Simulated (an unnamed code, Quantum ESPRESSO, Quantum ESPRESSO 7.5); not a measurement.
## Ballistic transmission: 3 layers of hexagonal BN between Cu(111) leads, 2.3 Å off each face

Aim: the zero-bias transmission with pwcond for this junction: 3 layers of hexagonal BN between Cu(111) leads, 2.3 Å off each face.

Method: plane-wave DFT, LDA, GBRV ultrasoft pseudopotentials (cross-check by the unnamed code with PAW datasets), in Quantum ESPRESSO 7.5.

## 1. Starting point

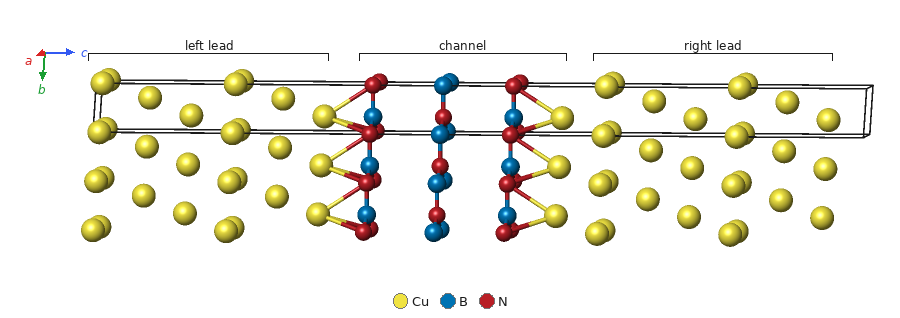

The starting structure, seen from the side, with the c axis across the page (copper yellow, boron blue, nitrogen red). 1×3×1 cells are drawn. Bonds to atoms that aren't drawn are left out. Some periodic images of atoms are drawn too.

The cell holds 19 atoms: 13 Cu, 3 B and 3 N. Cell: a = 2.574 Å, b = 2.574 Å, c = 36.479 Å, α = 90.0°, β = 90.0°, γ = 60.0°. It derives from BN. Regions: left lead, 6 atoms (6 Cu); channel, 7 atoms (3 B, 3 N and 1 Cu); right lead, 6 atoms (6 Cu). The structure is stacked along c, and the current runs across the ab planes.

This run has no spin polarisation although its electron count is odd. A spin-polarised state was not tried and may lie lower.

## 2. Self-consistent run

One periodic cell holds a stretch of lead, the junction and more lead; the atoms stay as built.

Input file scf.in:

```
&control
  prefix = 'scf'
  outdir = './out'
  pseudo_dir = './pseudo'
  calculation = 'scf'
  tprnfor = .true.
/
&system
  ibrav = 0
  nat = 19
  ntyp = 3
  ecutwfc = 40
  ecutrho = 200
  occupations = 'smearing'
  smearing = 'mv'
  degauss = 0.01
/
&electrons
  conv_thr = 1e-07
  mixing_beta = 0.25
  electron_maxstep = 120
  mixing_mode = 'local-TF'
/
ATOMIC_SPECIES
  Cu  63.5460  cu_lda_v1.2.uspp.F.UPF
  B   10.8100  b_lda_v1.4.uspp.F.UPF
  N   14.0070  n_lda_v1.2.uspp.F.UPF
CELL_PARAMETERS angstrom
  2.57386868351903 0.00000000000000 0.00000000000000
  1.28693434175952 2.22903566593269 0.00000000000000
  0.00000000000000 0.00000000000000 36.47865975820285
ATOMIC_POSITIONS crystal
  Cu  0.000000000000 0.000000000000 0.000000000000
  Cu  0.333333333000 0.333333333000 0.057610531576
  Cu  0.666666667000 0.666666667000 0.115221063152
  Cu  0.000000000000 0.000000000000 0.172831594728
  Cu  0.333333333000 0.333333333000 0.230442126304
  Cu  0.666666667000 0.666666667000 0.288052657880
  B   0.666666667000 0.666666667000 0.351103219914
  N   0.000000000000 0.000000000000 0.351103219914
  B   0.000000000000 0.000000000000 0.442389468424
  N   0.666666667000 0.666666667000 0.442389468424
  B   0.666666667000 0.666666667000 0.533675716934
  N   0.000000000000 0.000000000000 0.533675716934
  Cu  0.666666667000 0.666666667000 0.596726278968
  Cu  0.000000000000 0.000000000000 0.654336810544
  Cu  0.333333333000 0.333333333000 0.711947342120
  Cu  0.666666667000 0.666666667000 0.769557873696
  Cu  0.000000000000 0.000000000000 0.827168405272
  Cu  0.333333333000 0.333333333000 0.884778936848
  Cu  0.666666667000 0.666666667000 0.942389468424
K_POINTS automatic
  11 11 1 0 0 0
```

Started as:

```
OMP_NUM_THREADS=1 mpirun -n 4 pw.x -nk 4 -in scf.in > scf.out
```

Log:

```text
Program PWSCF v.7.5 starts
[citation notice left out]

     Parallel version (MPI & OpenMP), running on       4 processor cores
     Number of MPI processes:                 4
     Threads/MPI process:                     1

     MPI processes distributed on     1 nodes
[...]
Current dimensions of program PWSCF are:
     Max number of different atomic species (ntypx) = 10
     Max number of k-points (npk) =  40000
     Max angular momentum in pseudopotentials (lmaxx) =  4
     Message from routine setup:
     using ibrav=0 with symmetry is DISCOURAGED, use correct ibrav instead

     K-points division:     npool     =       4
     Subspace diagonalization in iterative solution of the eigenvalue problem:
     a serial algorithm will be used

     G-vector sticks info
     --------------------
     sticks:   dense  smooth     PW     G-vecs:    dense   smooth      PW
     Sum         313     253     85                66971    48145    9255

     Using Slab Decomposition

     bravais-lattice index     =            0
     lattice parameter (alat)  =       4.8639  a.u.
     unit-cell volume          =    1412.3388 (a.u.)^3
     number of atoms/cell      =           19
     number of atomic types    =            3
     number of electrons       =       271.00
     number of Kohn-Sham states=          163
     kinetic-energy cutoff     =      40.0000  Ry
     charge density cutoff     =     200.0000  Ry
     scf convergence threshold =      1.0E-07
     mixing beta               =       0.2500
     number of iterations used =            8  local-TF  mixing
     Exchange-correlation= SLA  PZ   NOGX NOGC
                           (   1   1   0   0   0   0   0)

     celldm(1)=   4.863907  celldm(2)=   0.000000  celldm(3)=   0.000000
     celldm(4)=   0.000000  celldm(5)=   0.000000  celldm(6)=   0.000000

     crystal axes: (cart. coord. in units of alat)
               a(1) = (   1.000000   0.000000   0.000000 )
               a(2) = (   0.500000   0.866025   0.000000 )
               a(3) = (   0.000000   0.000000  14.172697 )

     reciprocal axes: (cart. coord. in units 2 pi/alat)
               b(1) = (  1.000000 -0.577350  0.000000 )
               b(2) = (  0.000000  1.154701  0.000000 )
               b(3) = (  0.000000  0.000000  0.070558 )

     PseudoPot. # 1 for Cu read from file:
     ./pseudo/cu_lda_v1.2.uspp.F.UPF
     Pseudo is Ultrasoft + core correction, Zval = 19.0
     Generated by new atomic code, or converted to UPF format
     Using radial grid of  867 points,  6 beta functions with:
                l(1) =   0
                l(2) =   0
                l(3) =   1
                l(4) =   1
                l(5) =   2
                l(6) =   2
     Q(r) pseudized with  8 coefficients,  rinner =    1.150   1.150   1.150
                                                       1.150   1.150

     PseudoPot. # 2 for B  read from file:
     ./pseudo/b_lda_v1.4.uspp.F.UPF
     Pseudo is Ultrasoft + core correction, Zval =  3.0
     Generated by new atomic code, or converted to UPF format
     Using radial grid of  781 points,  4 beta functions with:
                l(1) =   0
                l(2) =   0
                l(3) =   1
                l(4) =   1
     Q(r) pseudized with  8 coefficients,  rinner =    1.100   1.100   1.100

     PseudoPot. # 3 for N  read from file:
     ./pseudo/n_lda_v1.2.uspp.F.UPF
     Pseudo is Ultrasoft + core correction, Zval =  5.0
     Generated by new atomic code, or converted to UPF format
     Using radial grid of  729 points,  4 beta functions with:
                l(1) =   0
                l(2) =   0
                l(3) =   1
                l(4) =   1
     Q(r) pseudized with  8 coefficients,  rinner =    0.900   0.900   0.900

     atomic species   valence    mass     pseudopotential
     Cu               19.00    63.54600     Cu( 1.00)
     B                 3.00    10.81000     B ( 1.00)
     N                 5.00    14.00700     N ( 1.00)

      6 Sym. Ops. (no inversion) found

   Cartesian axes

     site n.     atom                  positions (alat units)
         1        Cu     tau(   1) = (   0.0000000   0.0000000   0.0000000  )
         2        Cu     tau(   2) = (   0.5000000   0.2886751   0.8164966  )
         3        Cu     tau(   3) = (   1.0000000   0.5773503   1.6329932  )
         4        Cu     tau(   4) = (   0.0000000   0.0000000   2.4494897  )
         5        Cu     tau(   5) = (   0.5000000   0.2886751   3.2659863  )
         6        Cu     tau(   6) = (   1.0000000   0.5773503   4.0824829  )
         7        B      tau(   7) = (   1.0000000   0.5773503   4.9760794  )
         8        N      tau(   8) = (   0.0000000   0.0000000   4.9760794  )
         9        B      tau(   9) = (   0.0000000   0.0000000   6.2698517  )
        10        N      tau(  10) = (   1.0000000   0.5773503   6.2698517  )
        11        B      tau(  11) = (   1.0000000   0.5773503   7.5636240  )
        12        N      tau(  12) = (   0.0000000   0.0000000   7.5636240  )
        13        Cu     tau(  13) = (   1.0000000   0.5773503   8.4572205  )
        14        Cu     tau(  14) = (   0.0000000   0.0000000   9.2737170  )
        15        Cu     tau(  15) = (   0.5000000   0.2886751  10.0902136  )
        16        Cu     tau(  16) = (   1.0000000   0.5773503  10.9067102  )
        17        Cu     tau(  17) = (   0.0000000   0.0000000  11.7232068  )
        18        Cu     tau(  18) = (   0.5000000   0.2886751  12.5397034  )
        19        Cu     tau(  19) = (   1.0000000   0.5773503  13.3561999  )

     number of k points=    16  Marzari-Vanderbilt smearing, width (Ry)=  0.0100
                       cart. coord. in units 2pi/alat
        k(    1) = (   0.0000000   0.0000000   0.0000000), wk =   0.0165289
        k(    2) = (   0.0000000   0.1049728   0.0000000), wk =   0.0991736
        k(    3) = (   0.0000000   0.2099456   0.0000000), wk =   0.0991736
        k(    4) = (   0.0000000   0.3149183   0.0000000), wk =   0.0991736
        k(    5) = (   0.0000000   0.4198911   0.0000000), wk =   0.0991736
        k(    6) = (   0.0000000   0.5248639   0.0000000), wk =   0.0991736
        k(    7) = (   0.0909091   0.1574592   0.0000000), wk =   0.0991736
        k(    8) = (   0.0909091   0.2624319   0.0000000), wk =   0.1983471
        k(    9) = (   0.0909091   0.3674047   0.0000000), wk =   0.1983471
        k(   10) = (   0.0909091   0.4723775   0.0000000), wk =   0.1983471
[...]
k(   16) = (   0.2727273  -0.5773503   0.0000000), wk =   0.0991736

[...]
10.2314  10.2405  10.2837  10.2978  10.3733  10.4477  10.4528  10.5212
    10.5620  10.5824  10.5969  10.6037  10.6421  10.6507  10.6613  10.6848
    10.6924  10.7092  10.7612  10.7680  10.8024  10.8258  10.8401  10.8610
    10.8708  10.9001  10.9185  10.9302  10.9628  10.9784  11.0379  11.0466
    11.1196  11.1509  11.2027  11.2574  11.2821  11.3535  11.3792  11.4153
    11.4729  11.5430  11.5498  11.6449  11.7446  11.7638  11.8313  11.8849
    12.0253  12.3683  12.8313  13.4168  14.1897  15.0743  15.4117  17.3902
    18.0906  18.7485  19.2013  20.1178  20.3457  20.3930  20.6025  20.9336
    21.6551  21.7579  23.1179  23.3401  23.3979  23.4077  23.6369  24.5799
    25.3844  25.5764  25.9800

          k = 0.0000 0.3149 0.0000 (  6016 PWs)   bands (ev):

   -98.5032 -98.4923 -98.2494 -98.2183 -98.1947 -98.1845 -98.1825 -98.1819
   -98.1800 -98.1776 -98.1753 -98.1661 -98.1620 -56.4095 -56.3977 -56.3226
   -56.3115 -56.2888 -56.2778 -56.1011 -56.0878 -56.0694 -56.0663 -56.0624
   -56.0514 -56.0473 -56.0456 -56.0414 -56.0368 -56.0333 -56.0325 -56.0302
   -56.0284 -56.0247 -56.0193 -56.0177 -56.0104 -56.0089 -56.0033 -56.0032
   -55.9991 -55.9967 -55.9955 -55.9952 -55.9902 -55.9878 -55.9840 -55.9834
   -55.9762 -55.9756 -55.9732 -55.9720  -5.6260  -5.5618  -5.2260   4.5988
     4.6620   4.9912   5.7416   5.9412   6.4641   6.5864   6.8126   7.0322
     7.0530   7.1172   7.3577   7.4255   7.4516   7.8537   8.1777   8.5483
     8.8369   9.0426   9.1736   9.2792   9.3773   9.5225   9.5427   9.5835
     9.6471   9.7240   9.8138   9.9175   9.9926  10.0089  10.0488  10.0871
    10.1435  10.1743  10.2321  10.2441  10.3148  10.4013  10.4792  10.5461
    10.5932  10.6012  10.6197  10.6202  10.6384  10.6634  10.6738  10.7123
    10.7505  10.7874  10.8402  10.8620  10.9280  10.9848  11.0109  11.0505
    11.0991  11.1497  11.1890  11.2073  11.2084  11.2672  11.2729  11.3039
    11.3245  11.3324  11.3554  11.3642  11.4149  11.4692  11.5033  11.5194
    11.5603  11.5978  11.6655  11.7353  11.7608  11.8498  11.9062  12.0660
    12.4743  12.9939  13.6401  14.3927  15.2778  16.1892  16.7286  17.5090
    18.0008  18.4837  18.5786  19.6314  19.7135  20.0180  20.5826  21.0473
    21.9310  22.2495  22.6369  23.0282  23.2138  23.4640  23.7634  23.9763
    24.3713  24.4636  24.9347

          k = 0.0000 0.4199 0.0000 (  6042 PWs)   bands (ev):

   -98.5009 -98.4900 -98.2471 -98.2160 -98.1924 -98.1812 -98.1802 -98.1793
   -98.1774 -98.1760 -98.1739 -98.1642 -98.1600 -56.4068 -56.3951 -56.3427
   -56.3316 -56.2939 -56.2829 -56.1206 -56.0877 -56.0873 -56.0714 -56.0664
   -56.0627 -56.0601 -56.0573 -56.0543 -56.0513 -56.0480 -56.0429 -56.0409
   -56.0377 -56.0362 -56.0277 -56.0203 -56.0141 -56.0127 -56.0092 -56.0060
   -56.0047 -56.0019 -56.0007 -55.9992 -55.9951 -55.9925 -55.9884 -55.9877
   -55.9808 -55.9798 -55.9774 -55.9766  -4.7831  -4.7205  -4.4077   2.8588
     2.9230   3.2523   6.4792   6.5435   6.7838   6.9846   7.1474   7.7600
     7.8386   7.9446   8.0977   8.2670   8.4012   8.5508   8.6205   8.7475
     8.9095   9.0403   9.1460   9.2269   9.2878   9.3095   9.3598   9.4007
     9.4385   9.5129   9.6145   9.7514   9.8980  10.0608  10.1881  10.2536
    10.2859  10.3722  10.4090  10.4568  10.4996  10.5174  10.5285  10.5354
    10.5393  10.5846  10.5911  10.6798  10.7004  10.7505  10.7896  10.8923
    10.9135  11.0404  11.0509  11.1880  11.1912  11.3052  11.3466  11.3609
    11.4036  11.4810  11.4943  11.5594  11.6024  11.6217  11.6293  11.6408
    11.6544  11.6702  11.6930  11.7087  11.7209  11.7340  11.7590  11.7679
    11.7918  11.8056  11.8705  11.8748  11.9099  11.9321  12.0638  12.5671
    13.1689  13.8467  14.5696  15.2700  15.7576  16.1934  16.5899  16.9466
    17.6034  18.3566  18.8741  19.0055  19.0703  19.3248  19.5661  19.6799
    20.1044  20.5994  20.9710  21.3304  21.4364  21.7660  22.0341  22.3428
    22.7713  23.2200  23.5921

          k = 0.0000 0.5249 0.0000 (  6032 PWs)   bands (ev):

   -98.4996 -98.4887 -98.2458 -98.2146 -98.1911 -98.1791 -98.1788 -98.1776
   -98.1757 -98.1752 -98.1732 -98.1630 -98.1588 -56.4053 -56.3935 -56.3547
   -56.3436 -56.2969 -56.2859 -56.1324 -56.0989 -56.0908 -56.0745 -56.0744
   -56.0727 -56.0676 -56.0655 -56.0646 -56.0613 -56.0590 -56.0513 -56.0491
   -56.0418 -56.0408 -56.0190 -56.0172 -56.0153 -56.0126 -56.0096 -56.0080
   -56.0059 -56.0050 -56.0037 -56.0034 -55.9995 -55.9953 -55.9911 -55.9911
   -55.9835 -55.9828 -55.9802 -55.9793  -4.0942  -4.0323  -3.7479   1.6833
     1.7481   2.0882   6.1699   6.2343   6.4744   8.0320   8.1125   8.4176
     8.4808   8.5741   8.6651   8.6923   8.7196   8.7677   8.8266   8.8498
     8.9313   9.0218   9.0868   9.1428   9.1714   9.1970   9.2381   9.3084
     9.3733   9.4969   9.5402   9.7316   9.8883  10.0392  10.1593  10.2785
    10.3753  10.4181  10.4542  10.4572  10.4688  10.4757  10.5132  10.5343
    10.6307  10.6435  10.7095  10.7515  10.8895  10.9047  11.0146  11.0450
    11.1941  11.2124  11.3567  11.3753  11.4842  11.5214  11.5825  11.5992
    11.6739  11.6974  11.7414  11.7695  11.8063  11.8270  11.8382  11.8436
    11.8564  11.8686  11.8828  11.8943  11.9113  11.9171  11.9259  11.9554
    11.9873  12.2507  12.5560  12.8678  13.1299  13.3257  13.4828  13.6821
    13.9563  14.2944  14.5065  14.9580  15.1039  15.5136  15.5764  15.8090
    15.8610  17.2753  17.4490  17.7443  18.1676  18.5510  18.8463  19.0736
    19.4548  19.6420  20.2893  20.5773  20.8607  21.0736  21.4762  21.7789
    22.1908  22.5945  22.9137

[...]
the Fermi energy is    13.5191 ev

!    total energy              =   -5326.12999882 Ry
     estimated scf accuracy    <       0.00000004 Ry
     smearing contrib. (-TS)   =      -0.00055619 Ry
     internal energy E=F+TS    =   -5326.12944263 Ry

     The total energy is F=E-TS. E is the sum of the following terms:
     one-electron contribution =  -17640.11673714 Ry
     hartree contribution      =    8962.28528712 Ry
     xc contribution           =    -521.84288710 Ry
     ewald contribution        =    3873.54489448 Ry

     convergence has been achieved in  56 iterations

     Forces acting on atoms (cartesian axes, Ry/au):

     atom    1 type  1   force =     0.00000000    0.00000000   -0.00060814
     atom    2 type  1   force =     0.00000000    0.00000000    0.00039257
     atom    3 type  1   force =     0.00000000    0.00000000    0.00056281
     atom    4 type  1   force =     0.00000000    0.00000000    0.00057729
     atom    5 type  1   force =     0.00000000    0.00000000    0.00206185
     atom    6 type  1   force =     0.00000000    0.00000000   -0.04761439
     atom    7 type  2   force =     0.00000000    0.00000000   -0.01165450
     atom    8 type  3   force =     0.00000000    0.00000000    0.03793938
     atom    9 type  2   force =     0.00000000    0.00000000   -0.00037357
     atom   10 type  3   force =     0.00000000    0.00000000    0.00027142
     atom   11 type  2   force =     0.00000000    0.00000000    0.01116305
     atom   12 type  3   force =     0.00000000    0.00000000   -0.03899353
     atom   13 type  1   force =     0.00000000    0.00000000    0.04849335
     atom   14 type  1   force =     0.00000000    0.00000000   -0.00154545
     atom   15 type  1   force =     0.00000000    0.00000000   -0.00006980
     atom   16 type  1   force =     0.00000000    0.00000000   -0.00056693
     atom   17 type  1   force =     0.00000000    0.00000000   -0.00028071
     atom   18 type  1   force =     0.00000000    0.00000000    0.00031507
     atom   19 type  1   force =     0.00000000    0.00000000   -0.00006977

     Total force =     0.088587     Total SCF correction =     0.001429

[...]
=------------------------------------------------------------------------------=
   JOB DONE.
=------------------------------------------------------------------------------=
```

Run time: 9.6 min. Hardware: 4 MPI ranks of Arm Neoverse V2, shared host; peak memory 1.1 GiB.

Numbers from this step:

- free energy: -72465.6903 eV
- Fermi energy: 13.52 eV

The program's own clock; routines nest. Time by routine:

```
     routine  wall time (s)   calls
       PWSCF            577       1
   electrons          571.5       1
     c_bands          519.3      56
     cegterg          475.4     224
       h_psi          188.5     991
        fftw          93.06  214806
    vloc_psi          90.29     991
      calbec          68.58    1231
  add_vuspsi          48.03     991
       s_psi          47.98     991
h_psi:calbec           47.8     991
    sum_band          43.94      56
     cdiaghg          31.26     987
     mix_rho           3.84      56
```

The run needed 56 iterations to bring the estimated error under 1e-07 Ry; the largest force on any atom, held or free, is 1.25 eV/Å.

(Continued in part 2 of 4.)

[Logs are printed without paths, hosts, clocks, repeated set-up lines and the standing remarks that a program may print on its own settings, such as how far it seeks lower states.]

[Hosts, paths, dates, database ids (printed as entryN), source tags and the programs' standing remarks are cut or masked in the printed files.]

[Maps of the electrostatic potential energy from the unnamed code leave out the sawtooth potential of an applied field or a dipole correction, so their vacuum need not be flat; planar profiles and work functions include it.]
